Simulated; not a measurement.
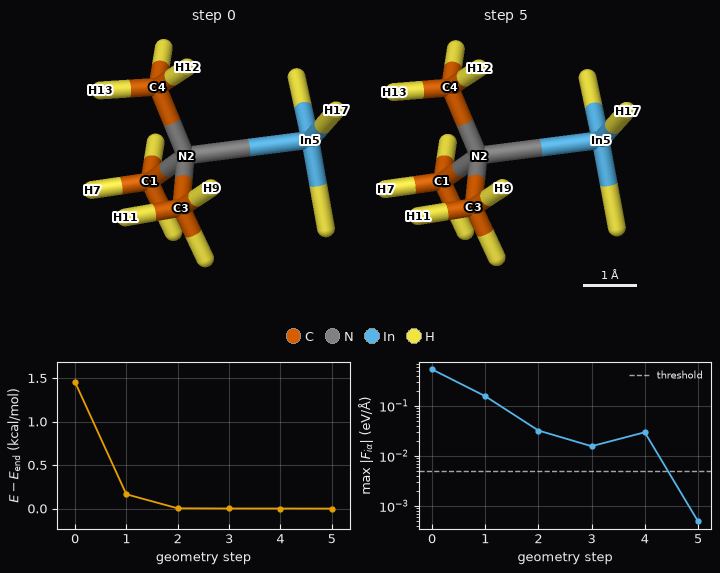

First and last geometry of a relaxation of C3H12InN, with the history of the run. A stick model, seen at a tilt.

The start comes from PBE-D4/def2-SVP.

Computed with an electronic-structure code, RKS PBE0-D4/def2-TZVP.

Input
```yaml
crystal:
  periodic: [false, false, false]
  atoms:
    - {symbol: C, position_ang: [-0.218602, 0.248588, -1.518629]}
    - {symbol: N, position_ang: [0.160659, -0.081257, -0.136089]}
    - {symbol: C, position_ang: [1.430072, 0.565011, 0.231326]}
    - {symbol: C, position_ang: [0.234505, -1.537728, 0.058112]}
    - {symbol: In, position_ang: [-1.571071, 0.783817, 1.341554]}
    - {symbol: H, position_ang: [-0.314269, 1.346242, -1.626601]}
    - {symbol: H, position_ang: [0.540546, -0.120492, -2.248537]}
    - {symbol: H, position_ang: [-1.196965, -0.211830, -1.756286]}
    - {symbol: H, position_ang: [1.670037, 0.340573, 1.288503]}
    - {symbol: H, position_ang: [1.334327, 1.662393, 0.120907]}
    - {symbol: H, position_ang: [2.269297, 0.209879, -0.412850]}
    - {symbol: H, position_ang: [0.476065, -1.760531, 1.115266]}
    - {symbol: H, position_ang: [1.014147, -1.996966, -0.594866]}
    - {symbol: H, position_ang: [-0.745523, -1.994672, -0.179161]}
    - {symbol: H, position_ang: [-1.393616, 2.465459, 0.864134]}
    - {symbol: H, position_ang: [-2.885570, -0.159975, 0.657256]}
    - {symbol: H, position_ang: [-0.823237, 0.241088, 2.836062]}
basis:
  gaussian: {orbitals: def2-TZVP}
hamiltonian: {xc: pbe0, dispersion: d4}
relax: {f_tol: 0.005, max_steps: 150}
```

Command:
```bash
dft run in.yaml --threads 4 --pin off --events-out ev --progress --plain --max-ram 11315MiB
```

Read the history and describe the run.

Answer. It converged. Over 5 geometry steps the energy falls by 1.46 kcal/mol. The largest force component goes from 0.54 to 0.0005 eV/Å. The largest moves after the best rigid fit, 0.042 Å, are those of H7, H11 and H13. By element the largest moves are H 0.042 Å, In 0.031 Å, N 0.019 Å, C 0.018 Å. Among the contacts that change: N2–In5 2.435 → 2.386 Å, In5–H15 1.757 → 1.739 Å, C1–H7 1.116 → 1.099 Å, C1–H6 1.107 → 1.091 Å. The run took 34 s on 4 threads of Arm Neoverse V2, on a shared host.
